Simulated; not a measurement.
**How Cr(100) screens a field**

Aim: image plane and induced charge of Cr(100).

Program: an electronic-structure code. Level of theory: plane-wave DFT, r2SCAN, built-in PAW. Results are calculated unless marked as measured.

### 1. The structure

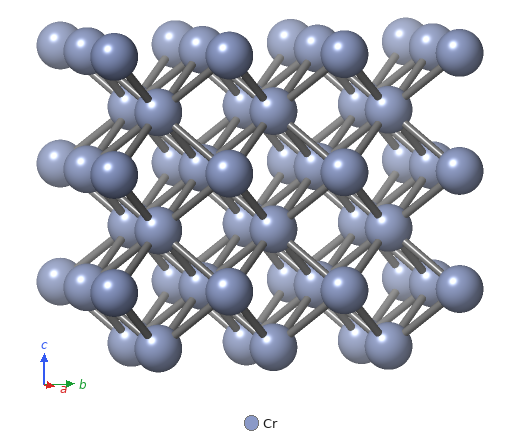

The cell as given, from the side, with the c axis up (chromium light blue). 2×3×1 cells are drawn. Some periodic images of atoms are drawn too.

The cell holds 6 atoms: 6 Cr. Cell: a = 2.880 Å, b = 2.880 Å, c = 25.200 Å, α = 90.0°, β = 90.0°, γ = 90.0°. Vacuum lies along c.

### 2. Single point, field 0

A sawtooth potential applies the field, turning back in the middle of the vacuum. With the dipole correction the typed value is the field outside the slab. The induced dipole is small, so the SCF threshold is tight.

Contents of input.yaml:

```yaml
crystal:
  lattice:
    - [2.88, 0.0, 0.0]
    - [0.0, 2.88, 0.0]
    - [0.0, 0.0, 25.2]
  atoms:
    - { symbol: Cr, position: [0.5, 0.5, 0.3571428571], spin: 2.0 }
    - { symbol: Cr, position: [0.0, 0.0, 0.4142857143], spin: -2.0 }
    - { symbol: Cr, position: [0.5, 0.5, 0.4714285714], spin: 2.0 }
    - { symbol: Cr, position: [0.0, 0.0, 0.5285714286], spin: -2.0 }
    - { symbol: Cr, position: [0.5, 0.5, 0.5857142857], spin: 2.0 }
    - { symbol: Cr, position: [0.0, 0.0, 0.6428571429], spin: -2.0 }
magnetization:
  spin_polarized: true
kpoints:
  mp_grid: { grid: [18, 18, 1] }
hamiltonian:
  xc: r2scan
scf:
  occupations: { method: fermi_dirac, width: 0.1 }
  convergence: { dr2_threshold: 1.0e-10 }
efield:
  axis: 3
  dipole_correction: true
  ramp_position: 0.97
  ramp_width: 0.06
  amplitude: 0
output:
  forces: true
  write_potential: true
  write_density: true
  volumetric_format: npy
```

Launch:

```
> dft run input.yaml --threads 4 --pin off --max-ram 6144MiB --backend cpu --events-out ev --progress --plain --runs-dir out
```

Numbers of over 12 decimals in the logs are rounded to 6 here.

Log:

```text
Engine: dft, aarch64-unknown-linux-gnu
Pseudopotentials: kind: paw
Pseudopotential: Cr, paw, valence charge 14, recommended cutoff 500 eV (meta_gga), Cr.paw
Functional definition: r2SCAN
  parameter k0 = 0.174
  parameter k1 = 0.065
  parameter a1 = 4.9479
  exchange = r2scan_x(k0 = k0, k1 = k1, a1 = a1)
  correlation = r2scan_c
Crystal: 6 atoms, lattice volume = 209.019 Å³
Basis set: ecut = 500 eV, 5363 PW (Γ), exchange–correlation on 96×96×768 points (64 copies of the dense FFT grid, shifted against one another)
Bands: 58, of which v1, the nominal top of the filled ones, is band 42 counted from 1 (41 counted from 0)
Symmetry: 8 space group operations
k-points: 55 of 324
Non-local potential: Cr, projectors of the file, l = 0: 3, l = 1: 2, l = 2: 3, l = 3: 1
PAW form: soft (Blöchl's): semilocal exchange-correlation on the pseudo side does not see the compensation charge
PAW frozen core: Cr, regenerated for the run's functional (the file was generated under x = pbe(κ = 0.804, μ = 0.219515), c = pbe(β = 0.066725))
PAW one-centre angular grid: Cr, 590 points (default); XC on 160 Gauss nodes
Initial density: superposition of atomic densities (neutral atoms: chi_scale 0, normalization atom)
Starting moments: Σ|m| = 12 μB on 6 of 6 sites
Initial wavefunctions: pseudopotential atomic-orbital guess
Functional: x = r2scan, c = r2scan; τ floored in thin density (d = 2e-4 eV/Å³)
SCF iter   1: F=—  HF=-20302.046831 eV  |F-HF|=—  |Δ(HF+E_count)|=         —  Δρ=6.04e-2 (↑6.04e-2 ↓6.04e-2)  dr2=3.93e1  dr2_τ=1.05e-1  dr2_m=3.47e-1  M=0.001 μB ∫|m|=10.317 μB  β_m=0.30  ethr=3.10e-3  p=0.000 e·Å  D=4.06e-14 V/Å  ΔV_dip=-0.00 eV  dr2_dipole=1.07e-6  V_vac-E_F(+/−)=6.24/6.24 eV  ⟨swp⟩=9.5  Hψ=30456  notcnv=0
Mixer restart at iter 1: flushing history
efield: sawtooth ramp at fractional position 0.9700 (set: `efield.ramp_position`, or a place that a band, a saddle search or an elastic batch's reference lends), width 0.0600; the density the first Hamiltonian is built on has a dipole p = 0.000 e·Å; the dipole correction subtracts the counter field D = 4.06e-14 V/Å, which shifts the + side's vacuum level by -0.00 eV against the − side's; the planar-averaged density in the ramp window peaks in size at 1.4e-6 e/Å³
preconditioner: auto → LDOS  [metal: Δε(μ)=0.064 eV  Ē_g=5.090 eV  σ=0.100 eV  W_gap=0.15  n_scr=46 (ndim 8)  ℏωp=15.4 eV  f_vac=0.574  D(μ)=2.79/eV (n_scr^D=12)]
spin=Collinear: LDOS preconditioning applied to the charge; magnetization (m = ρ↑ − ρ↓) channel mixes plain (no charge-response kernel on spin).
SCF iter   2: F=—  HF=-20291.625407 eV  |F-HF|=—  |Δ(HF+E_count)|=    1.04e1  Δρ=2.36e-2 (↑2.36e-2 ↓2.36e-2)  dr2=3.97e0  dr2_τ=7.28e-2  dr2_m=4.51e-1  M=-0.000 μB ∫|m|=11.560 μB  β_m=0.30  ethr=3.10e-3  p=-0.000 e·Å  D=-4.61e-5 V/Å  ΔV_dip=0.00 eV  dr2_dipole=1.94e-6  V_vac-E_F(+/−)=4.97/4.97 eV  ⟨swp⟩=3.1  Hψ=17030  notcnv=0  defer=32  κ⁻¹=1.0e0(r=1)
SCF iter   3: F=—  HF=-20292.017153 eV  |F-HF|=—  |Δ(HF+E_count)|=   3.92e-1  Δρ=1.92e-2 (↑1.92e-2 ↓1.92e-2)  dr2=5.26e-1  dr2_τ=2.11e-2  dr2_m=5.54e-1  M=-0.000 μB ∫|m|=12.276 μB  β_m=0.30  ethr=3.10e-3  p=-0.000 e·Å  D=-5.20e-5 V/Å  ΔV_dip=0.00 eV  dr2_dipole=6.91e-7  V_vac-E_F(+/−)=4.38/4.38 eV  ⟨swp⟩=2.3  Hψ=10848  notcnv=0  defer=8  κ⁻¹=1.1e-2(r=2)
SCF iter   4: F=—  HF=-20292.460033 eV  |F-HF|=—  |Δ(HF+E_count)|=   4.43e-1  Δρ=1.60e-2 (↑1.60e-2 ↓1.60e-2)  dr2=8.55e-2  dr2_τ=1.23e-2  dr2_m=4.55e-1  M=0.000 μB ∫|m|=13.128 μB  β_m=0.30  ethr=6.27e-4  p=-0.000 e·Å  D=-3.41e-5 V/Å  ΔV_dip=0.00 eV  dr2_dipole=7.94e-9  V_vac-E_F(+/−)=3.95/3.95 eV  ⟨swp⟩=3.3  Hψ=11386  notcnv=0  κ⁻¹=2.6e-3(r=3)
SCF iter   5: F=—  HF=-20294.252913 eV  |F-HF|=—  |Δ(HF+E_count)|=         —  Δρ=3.70e-2 (↑3.70e-2 ↓3.70e-2)  dr2=2.00e-1  dr2_τ=7.22e-2  dr2_m=2.57e0  M=0.000 μB ∫|m|=16.710 μB  β_m=1.00  ethr=1.02e-4  p=-0.000 e·Å  D=-4.21e-6 V/Å  ΔV_dip=0.00 eV  dr2_dipole=1.89e-10  V_vac-E_F(+/−)=3.82/3.82 eV  ⟨swp⟩=3.6  Hψ=16351  notcnv=0  κ⁻¹=2.6e-3(r=3)
SCF iter   6: F=—  HF=-20293.804197 eV  |F-HF|=—  |Δ(HF+E_count)|=   4.49e-1  Δρ=1.50e-2 (↑1.50e-2 ↓1.50e-2)  dr2=8.30e-1  dr2_τ=1.23e-2  dr2_m=1.80e-1  M=-0.000 μB ∫|m|=17.769 μB  β_m=0.30  ethr=5.95e-5  p=0.000 e·Å  D=1.54e-5 V/Å  ΔV_dip=-0.00 eV  dr2_dipole=1.56e-6  V_vac-E_F(+/−)=4.06/4.06 eV  ⟨swp⟩=3.9  Hψ=18772  notcnv=0  defer=16  κ⁻¹=2.6e-3(r=3)
SCF iter   7: F=—  HF=-20293.497684 eV  |F-HF|=—  |Δ(HF+E_count)|=   3.07e-1  Δρ=1.25e-2 (↑1.25e-2 ↓1.25e-2)  dr2=8.74e-2  dr2_τ=9.29e-3  dr2_m=2.72e-1  M=-0.000 μB ∫|m|=17.500 μB  β_m=0.30  ethr=5.95e-5  p=0.000 e·Å  D=4.46e-5 V/Å  ΔV_dip=-0.00 eV  dr2_dipole=1.55e-7  V_vac-E_F(+/−)=3.87/3.87 eV  ⟨swp⟩=3.2  Hψ=16788  notcnv=0  defer=108  κ⁻¹=1.4e-3(r=4)
SCF iter   8: F=—  HF=-20293.501260 eV  |F-HF|=—  |Δ(HF+E_count)|=   3.58e-3  Δρ=9.34e-3 (↑9.34e-3 ↓9.33e-3)  dr2=4.40e-2  dr2_τ=4.12e-3  dr2_m=1.52e-1  M=-0.000 μB ∫|m|=17.476 μB  β_m=0.30  ethr=5.95e-5  p=0.000 e·Å  D=3.39e-5 V/Å  ΔV_dip=-0.00 eV  dr2_dipole=1.27e-7  V_vac-E_F(+/−)=3.85/3.86 eV  ⟨swp⟩=2.3  Hψ=9784  notcnv=0  defer=110  κ⁻¹=7.4e-4(r=5)
SCF iter   9: F=—  HF=-20293.519095 eV  |F-HF|=—  |Δ(HF+E_count)|=   1.78e-2  Δρ=1.39e-3 (↑1.39e-3 ↓1.39e-3)  dr2=2.87e-3  dr2_τ=1.13e-4  dr2_m=3.25e-3  M=-0.000 μB ∫|m|=17.294 μB  β_m=0.30  ethr=5.23e-5  p=0.000 e·Å  D=1.77e-6 V/Å  ΔV_dip=-0.00 eV  dr2_dipole=1.28e-8  V_vac-E_F(+/−)=3.83/3.83 eV  ⟨swp⟩=3.5  Hψ=13219  notcnv=0  defer=112  κ⁻¹=1.3e-5(r=6)
[...]
SCF iter  12: F=—  HF=-20293.520352 eV  |F-HF|=—  |Δ(HF+E_count)|=   1.57e-4  Δρ=2.25e-4 (↑2.25e-4 ↓2.25e-4)  dr2=4.77e-5  dr2_τ=2.39e-6  dr2_m=8.75e-5  M=0.000 μB ∫|m|=17.347 μB  β_m=0.30  ethr=6.48e-8  p=-0.000 e·Å  D=-8.48e-7 V/Å  ΔV_dip=0.00 eV  dr2_dipole=8.53e-10  V_vac-E_F(+/−)=3.74/3.74 eV  ⟨swp⟩=2.9  Hψ=11127  notcnv=0  defer=114  κ⁻¹=2.8e-6(r=8)
SCF iter  13: F=—  HF=-20293.520409 eV  |F-HF|=—  |Δ(HF+E_count)|=   5.66e-5  Δρ=1.41e-4 (↑1.41e-4 ↓1.41e-4)  dr2=2.18e-6  dr2_τ=1.06e-6  dr2_m=3.73e-5  M=0.000 μB ∫|m|=17.356 μB  β_m=0.30  ethr=5.68e-8  p=-0.000 e·Å  D=-1.27e-7 V/Å  ΔV_dip=0.00 eV  dr2_dipole=2.98e-12  V_vac-E_F(+/−)=3.73/3.73 eV  ⟨swp⟩=3.9  Hψ=13028  notcnv=0  defer=114  κ⁻¹=1.5e-6(r=8)
SCF iter  14: F=—  HF=-20293.520417 eV  |F-HF|=—  |Δ(HF+E_count)|=   8.17e-6  Δρ=4.91e-5 (↑4.91e-5 ↓4.91e-5)  dr2=2.99e-6  dr2_τ=1.39e-7  dr2_m=3.70e-6  M=-0.000 μB ∫|m|=17.361 μB  β_m=0.30  ethr=2.60e-9  p=0.000 e·Å  D=2.56e-7 V/Å  ΔV_dip=-0.00 eV  dr2_dipole=1.21e-10  V_vac-E_F(+/−)=3.74/3.74 eV  ⟨swp⟩=3.0  Hψ=13130  notcnv=0  defer=114  κ⁻¹=1.1e-6(r=8)
SCF iter  15: F=—  HF=-20293.520420 eV  |F-HF|=—  |Δ(HF+E_count)|=   3.18e-6  Δρ=1.31e-5 (↑1.31e-5 ↓1.31e-5)  dr2=4.58e-7  dr2_τ=9.33e-9  dr2_m=2.14e-7  M=-0.000 μB ∫|m|=17.365 μB  β_m=0.30  ethr=2.60e-9  p=-0.000 e·Å  D=-4.79e-9 V/Å  ΔV_dip=0.00 eV  dr2_dipole=2.53e-12  V_vac-E_F(+/−)=3.73/3.73 eV  ⟨swp⟩=3.0  Hψ=12208  notcnv=0  defer=114  κ⁻¹=8.7e-7(r=8)
SCF iter  16: F=—  HF=-20293.520421 eV  |F-HF|=—  |Δ(HF+E_count)|=   5.20e-7  Δρ=5.17e-6 (↑5.17e-6 ↓5.17e-6)  dr2=7.56e-8  dr2_τ=2.28e-9  dr2_m=1.32e-8  M=-0.000 μB ∫|m|=17.365 μB  β_m=0.30  ethr=5.46e-10  p=-0.000 e·Å  D=-6.74e-9 V/Å  ΔV_dip=0.00 eV  dr2_dipole=4.77e-13  V_vac-E_F(+/−)=3.73/3.73 eV  ⟨swp⟩=3.5  Hψ=13030  notcnv=0  defer=114  κ⁻¹=2.3e-7(r=8)
SCF iter  17: F=—  HF=-20293.520421 eV  |F-HF|=—  |Δ(HF+E_count)|=   2.44e-7  Δρ=2.15e-6 (↑2.15e-6 ↓2.15e-6)  dr2=1.05e-8  dr2_τ=3.21e-10  dr2_m=4.09e-9  M=-0.000 μB ∫|m|=17.365 μB  β_m=0.30  ethr=9.00e-11  p=-0.000 e·Å  D=-1.99e-8 V/Å  ΔV_dip=0.00 eV  dr2_dipole=9.20e-14  V_vac-E_F(+/−)=3.73/3.73 eV  ⟨swp⟩=3.4  Hψ=13415  notcnv=0  defer=114  κ⁻¹=1.4e-6(r=8)
SCF iter  18: F=—  HF=-20293.520421 eV  |F-HF|=—  |Δ(HF+E_count)|=   5.02e-8  Δρ=7.64e-7 (↑7.64e-7 ↓7.63e-7)  dr2=2.86e-9  dr2_τ=4.27e-11  dr2_m=7.54e-10  M=-0.000 μB ∫|m|=17.366 μB  β_m=0.30  ethr=1.25e-11  p=-0.000 e·Å  D=-9.85e-9 V/Å  ΔV_dip=0.00 eV  dr2_dipole=4.91e-16  V_vac-E_F(+/−)=3.73/3.73 eV  ⟨swp⟩=3.6  Hψ=14010  notcnv=0  defer=114  κ⁻¹=6.1e-7(r=8)
SCF iter  19: F=—  HF=-20293.520421 eV  |F-HF|=—  |Δ(HF+E_count)|=   4.11e-9  Δρ=4.63e-7 (↑4.63e-7 ↓4.63e-7)  dr2=3.95e-10  dr2_τ=1.21e-11  dr2_m=2.52e-10  M=-0.000 μB ∫|m|=17.366 μB  β_m=0.30  ethr=3.40e-12  p=-0.000 e·Å  D=-5.86e-9 V/Å  ΔV_dip=0.00 eV  dr2_dipole=7.90e-16  V_vac-E_F(+/−)=3.73/3.73 eV  ⟨swp⟩=3.6  Hψ=13166  notcnv=0  defer=114  κ⁻¹=2.1e-6(r=8)
SCF iter  20: F=—  HF=-20293.520421 eV  |F-HF|=—  |Δ(HF+E_count)|=   2.82e-9  Δρ=2.27e-7 (↑2.27e-7 ↓2.27e-7)  dr2=1.33e-10  dr2_τ=3.11e-12  dr2_m=5.46e-11  M=0.000 μB ∫|m|=17.366 μB  β_m=0.30  ethr=1.00e-12  p=-0.000 e·Å  D=-3.14e-9 V/Å  ΔV_dip=0.00 eV  dr2_dipole=1.96e-15  V_vac-E_F(+/−)=3.73/3.73 eV  ⟨swp⟩=3.5  Hψ=12298  notcnv=0  defer=114  κ⁻¹=6.9e-7(r=8)
SCF iter  21: F=-20293.520421 eV  HF=-20293.520421 eV  |F-HF|=6.73e-10  |Δ(HF+E_count)|=   1.91e-9  Δρ=1.08e-7 (↑1.08e-7 ↓1.08e-7)  dr2=2.69e-11  dr2_τ=7.31e-13  dr2_m=1.27e-11  M=0.000 μB ∫|m|=17.366 μB  ethr=1.00e-12  p=-0.000 e·Å  D=-1.26e-9 V/Å  ΔV_dip=0.00 eV  dr2_dipole=1.68e-15  V_vac-E_F(+/−)=3.73/3.73 eV  ⟨swp⟩=12.1  Hψ=37138  notcnv=0
SCF 1 converged in 21 iterations: F = -20293.520421 eV  dr2 = 2.69e-11
  greatest PAW one-centre occupation: 1.000 electrons in one spin orbital (limit 2), on the Cr atom at site 1 (counted from 0), in its partial waves of l = 0
WARN: The output density's exchange-correlation potential varies sharply where the density is thin. Do not read a vacuum level from v_tot or v_xc, or from such a field of the output density. On a cell that repeats whose density bears no net charge and no dipole along the vacuum's axis use v_es (v_loc + v_h of the components); under efield.dipole_correction with no amplitude use v_es + v_field, which holds any externa [...]
this state was not tested for a lower state beside it, because the mixer in use, unlike msr1, does not test its closes by its own steps (another_mixer; see scf.mixing.algorithm and scf.lower_state_search)
SCF converged after 21 iterations
Magnetization: 0.0000 μB (42.0000 up, 42.0000 down)
Absolute magnetization: 17.3656 μB (∫|ρ↑−ρ↓|, with the PAW one-centre terms)
Spin contamination: 6.8558 ħ² per cell (⟨S²⟩ above its minimum at these occupations)
Per-site moments (μB) at R_I (Å): [(3.129923, 1.028838), (-2.388339, 1.028838), (2.237298, 1.028838), (-2.237298, 1.028838), (2.388339, 1.028838), (-3.129923, 1.028838)]
Free energy (F): -20293.520421 eV
Harris-Foulkes:  -20293.520421 eV  (|F-HF|=6.73e-10)
Internal energy: -20293.459054 eV  (E = F + TS)
E sigma→0 (E₀):  -20293.489738 eV
Entropy (-TS):   -0.061367 eV (-10.228 meV/atom)
Fermi energy:    4.131196 eV
Dipole field:    D = 0.000000 V/Å  (p = 0.000000 e·Å, saw-weighted, corrected)
Work function:   Φ+ = 3.7349 eV   Φ− = 3.7349 eV
Levels:          The Fermi level and band energies are counted from a zero that moves with the ramp; work functions are not
--- Per-component energies (eV) ---
  E_band       = -2222.659913
  E_kinetic    = 2060.375773
  E_local      = -147900.333377  (includes V_loc(G=0)·N_el)
  E_nonlocal   = 495.989026
  E_hartree    = 72875.965283
  E_xc         = -822.255719
  E_vxc        = -1197.342571  (∫ρ·V_xc dr)
  E_paw        = -7233.765802  (= ΣΔE_a)
  E_vpaw       = -1510.064848  (= ΣTr[D̂ρ^β])
  E_aug_tail   = 0.001401  (compensation charges beyond the density's cutoff)
  E_vtau       = 76.783749  (kinetic-family band-sum trace: ∫τ·v_τ [+ j·A + Jᵃ·Aᵃ] dr)
  E_efield     = 0.000000  (sawtooth field / dipole correction)
  E_vefield    = 0.000000  (∫n·V_field dr)
  E_ewald      = 60232.198324
  E_core_change = -1.633964  (= ΣΔE_core)
  E_smearing   = -0.061367  (= −TS)
  E_closure    = -0.000000  (closes the sum)
  Σ components = -20293.520421   (vs F -20293.520421, Δ=0.00e0)
--- Forces (eV/Å), atoms counted from 1 ---
  atom   1  Cr    -0.00000000     0.00000000    -0.42446751
  atom   2  Cr     0.00000000     0.00000000    -0.34951630
  atom   3  Cr     0.00000000     0.00000000     0.06356978
  atom   4  Cr    -0.00000000     0.00000000    -0.06356978
  atom   5  Cr    -0.00000000     0.00000000     0.34951631
  atom   6  Cr     0.00000000     0.00000000     0.42446750
  max |Σ_I F_I| component: 6.35e-9 eV/Å
--- Band table (eV; the first three rows and the last of 110) ---
  k-point 0 ↑: bands = [... 38 lower, 2.8778, 2.9145, 2.9767, 3.2046, 3.5108, 4.2954, 5.2207, 5.2943, ... 12 higher]
  k-point 1 ↑: bands = [... 38 lower, 2.8494, 2.9486, 3.1426, 3.1766, 3.4562, 4.3828, 5.2203, 5.3295, ... 12 higher]
  k-point 2 ↑: bands = [... 38 lower, 2.8123, 2.9677, 3.0937, 3.3406, 3.3867, 4.6090, 5.2133, 5.4246, ... 12 higher]
  k-point 54 ↓: bands = [... 38 lower, 3.9949, 3.9949, 4.3950, 4.6582, 4.8345, 4.8679, 5.2830, 5.4599, ... 12 higher]
```

Run time: 2.4 min. Hardware: 4 threads of Arm Neoverse V2, shared host; peak memory 1.7 GiB; 9.5 min of CPU time.

Reading the cycles: dr2 is the Hartree energy of the density residual (eV), the measure of convergence; HF is the Harris–Foulkes estimate of the energy, which meets the free energy F at convergence.

This step gave:

| Quantity | Value |
| --- | --- |
| energy at zero smearing | -20293.4897 eV |
| site moments | 3.130, -2.388, 2.237, -2.237, 2.388, -3.130 μB |
| work function, upper face | 3.735 eV |
| dipole along the normal | 6.09e-8 e·Å |

Running mean over 1.44 Å of the planar mean; the ramp of the sawtooth is left out. The electron's electrostatic potential energy less the Fermi level by z:

| z (Å) | electron's electrostatic potential energy less the Fermi level (eV) |
| --- | --- |
| 4 | 3.73 |
| 6 | 3.67 |
| 8 | -1.35 |
| 10 | -9.93 |
| 12 | -9.98 |
| 14 | -10.0 |
| 16 | -9.46 |
| 18 | 2.84 |
| 20 | 3.72 |
| 22 | 3.73 |

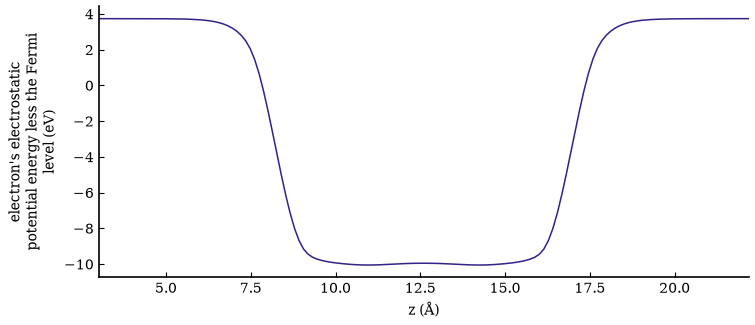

Electron's electrostatic potential energy less the Fermi level, plotted against z.

Site moment by atom:

| atom | site moment (μB) |
| --- | --- |
| Cr1 | 3.13 |
| Cr2 | -2.39 |
| Cr3 | 2.24 |
| Cr4 | -2.24 |
| Cr5 | 2.39 |
| Cr6 | -3.13 |

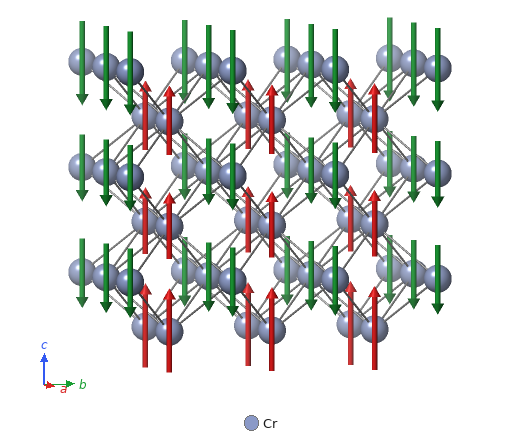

Site moment as arrows, the longest 3.13 μB. Up and down stand for the sign. Arrows give size and sign along the axis of quantisation, drawn up and down the page. The two directions have two colours. 2×3×1 cells are drawn. Some periodic images of atoms are drawn too.

Force by atom:

| atom | x (eV/Å) | y (eV/Å) | z (eV/Å) | size |
| --- | --- | --- | --- | --- |
| Cr1 | 0.000 | 0.000 | -0.424 | 0.424 |
| Cr2 | 0.000 | 0.000 | -0.350 | 0.350 |
| Cr3 | 0.000 | 0.000 | 0.064 | 0.064 |
| Cr4 | 0.000 | 0.000 | -0.064 | 0.064 |
| Cr5 | 0.000 | 0.000 | 0.350 | 0.350 |
| Cr6 | 0.000 | 0.000 | 0.424 | 0.424 |

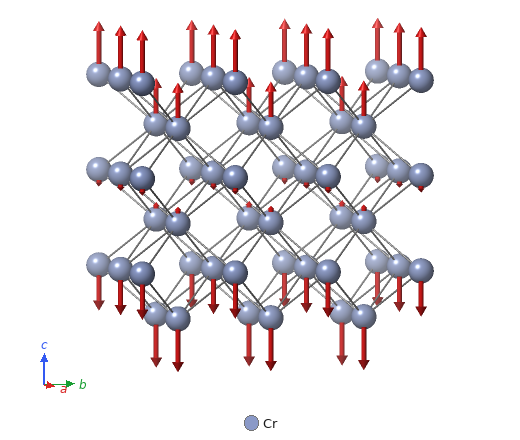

Force as arrows, the longest 0.424 eV/Å. 2×3×1 cells are drawn. Some periodic images of atoms are drawn too.

The work function of the upper face is 3.73 eV.

### 3. Single point, field 0.05 V/Å

input.yaml, as its differences from that of step 2:

```diff
@@ -26,3 +26,3 @@
   ramp_width: 0.06
-  amplitude: 0
+  amplitude: 0.05
 output:
```

Log:

```text
[...]
Crystal: 6 atoms, lattice volume = 209.019 Å³
Basis set: ecut = 500 eV, 5363 PW (Γ), exchange–correlation on 96×96×768 points (64 copies of the dense FFT grid, shifted against one another)
Bands: 58, of which v1, the nominal top of the filled ones, is band 42 counted from 1 (41 counted from 0)
Symmetry: 8 space group operations
k-points: 55 of 324
[...]
k-point 1 ↑: bands = [... 38 lower, 2.8495, 2.9486, 3.1333, 3.1762, 3.4565, 4.3824, 5.2371, 5.3294, ... 12 higher]
  k-point 2 ↑: bands = [... 38 lower, 2.8119, 2.9677, 3.0935, 3.3409, 3.3776, 4.6086, 5.2252, 5.4247, ... 12 higher]
  k-point 54 ↓: bands = [... 38 lower, 3.9950, 3.9950, 4.3952, 4.6571, 4.8347, 4.8678, 5.2828, 5.4602, ... 12 higher]
[key lines of the parts left out:]
SCF converged after 23 iterations
Magnetization: 0.0046 μB (42.0023 up, 41.9977 down)
Free energy (F): -20293.521054 eV
Fermi energy:    4.130955 eV
Dipole field:    D = 0.021904 V/Å  (p = 0.025302 e·Å, saw-weighted, corrected)
```

It took 2.5 min on 4 threads; peak memory 1.7 GiB; 10 min of CPU time.

The dipole is 0.0253 e·Å.

(Continued in part 2 of 2.)

[Logs are printed without paths, hosts, clocks, repeated set-up lines and the standing remarks that a program may print on its own settings, such as how far it seeks lower states.]

[Hosts, paths, dates, database ids (printed as entryN), source tags and the programs' standing remarks are cut or masked in the printed files.]

[Maps of the electrostatic potential energy from the program leave out the sawtooth potential of an applied field or a dipole correction, so their vacuum need not be flat; planar profiles and work functions include it.]
